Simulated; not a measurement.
# 61SiO₂–39B₂O₃ (mol %) glass: a cell of the computed structure

A 61SiO₂–39B₂O₃ (mol %) glass at 2.02 g/cm³. 106 atoms were melted at 4000 K with Guillot and Sator's pair potential (2007) with the boron terms of Wang and co-workers (2018) and cooled to 300 K at 100 K/ps. After that the atoms were relaxed with PBE in the fixed cell. The density was set from the start. The frame is the periodic cell; solids at its faces reach over the edge.

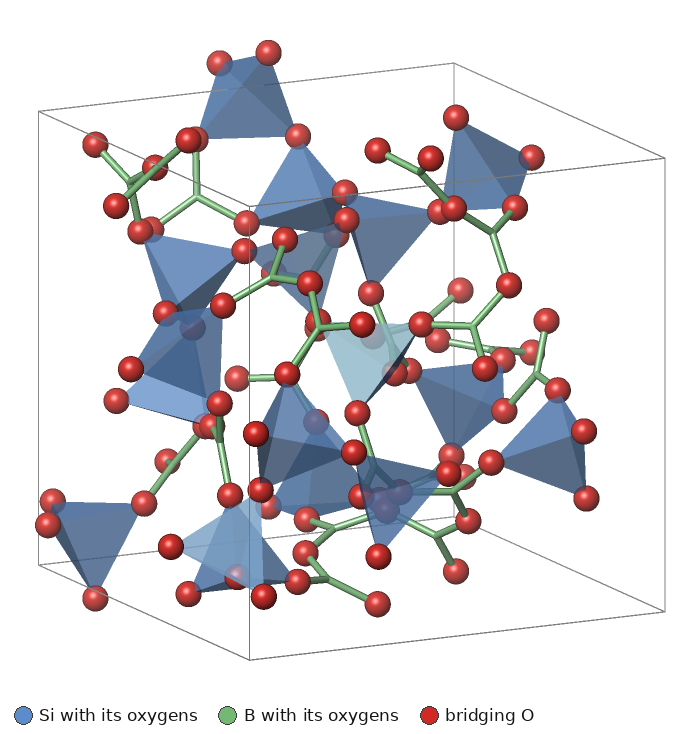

Each solid has a Si or B atom inside and that atom's oxygens at its corners; atoms with fewer than four oxygens are drawn with sticks. All 67 oxygens bridge: they belong to two or more such atoms. Neighbouring groups share one corner each, never an edge.

Run time: 17 min on 4 threads of Intel Xeon at 2.50GHz (Skylake/Cascade Lake), shared host (relaxation of atoms, PBE, Si17B22O67, 106 atoms, k-mesh 1×1×1, cutoff 420 eV).
